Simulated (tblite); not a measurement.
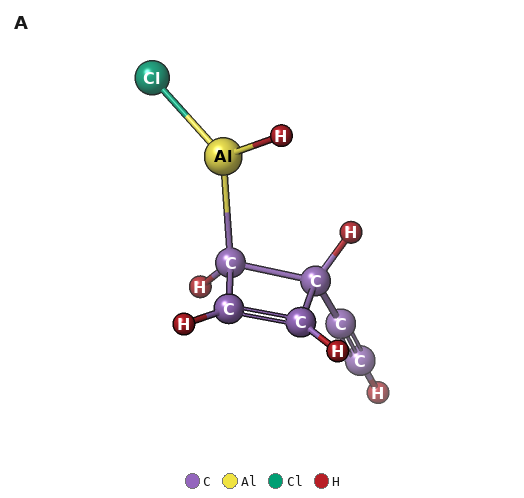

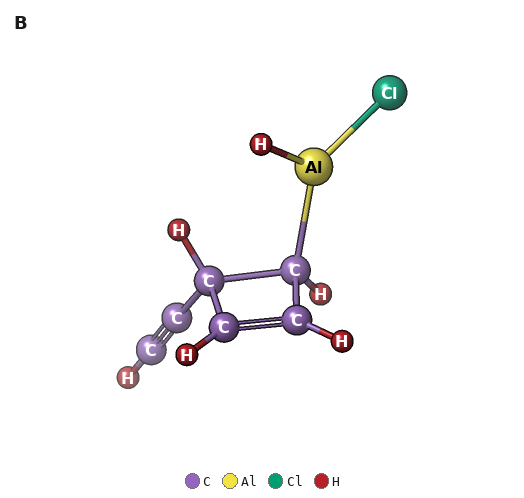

Depth is shown by fading: the farther an atom, the more it takes the colour of the background. The computed structure is the end point of a GFN2-xTB optimisation. A GFN2-xTB frequency run at this geometry shows a minimum.

### How are A and B related: the same structure turned, mirror images, conformers, diastereomers or constitutional isomers?

They are enantiomers, mirror images that no rotation superimposes: A is C#C[C@@H]1C=C[C@H]1[AlH][Cl] (), B is C#C[C@H]1C=C[C@@H]1[AlH][Cl] (). Their energies are equal.

The GFN2-xTB harmonic vibrations run behind this (14 atoms in its input) needed 0.87 s (wall time) on one thread of Arm Neoverse N1, with a peak memory of 0.18 GiB. The host was shared with other jobs.
